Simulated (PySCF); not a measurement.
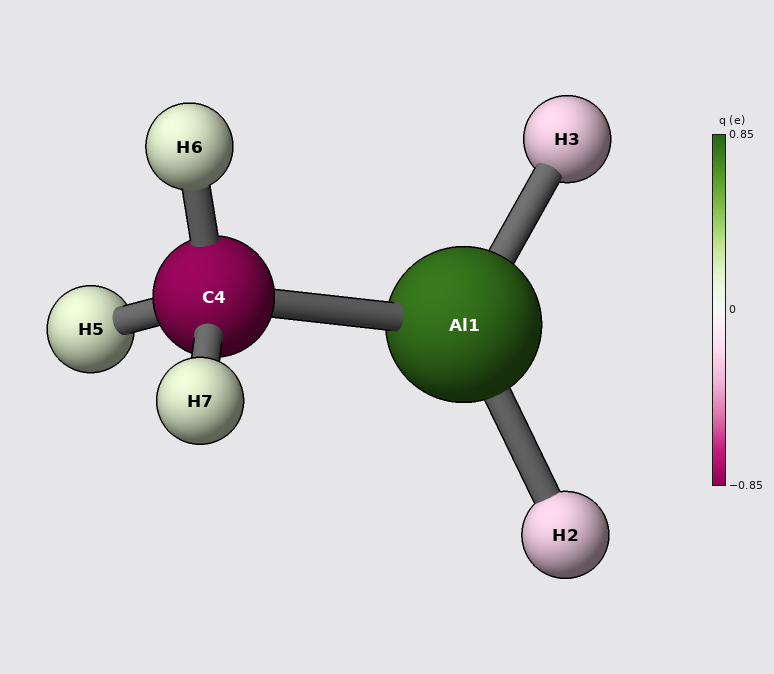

Atoms are coloured by their IAO charges. Computed geometry: PBE0-D3(BJ)/def2-SVP optimisation. No frequency run is at hand to confirm it as a minimum. Method: PBE0/pcSseg-1 (pcSseg-2 on Al), gas phase (PySCF 2.14.0).

Give the IAO charges atom by atom.

```json
{"atom": "Al1", "value (e)": "0.78"}
{"atom": "H2", "value (e)": "−0.21"}
{"atom": "H3", "value (e)": "−0.21"}
{"atom": "C4", "value (e)": "−0.81"}
{"atom": "H5", "value (e)": "0.16"}
{"atom": "H6", "value (e)": "0.15"}
{"atom": "H7", "value (e)": "0.15"}
```

Time and hardware: the PBE0/pcSseg-1 Al:pcSseg-2 NMR shielding run behind this (7 atoms in its input) took 3.5 s on one thread (processor not recorded).
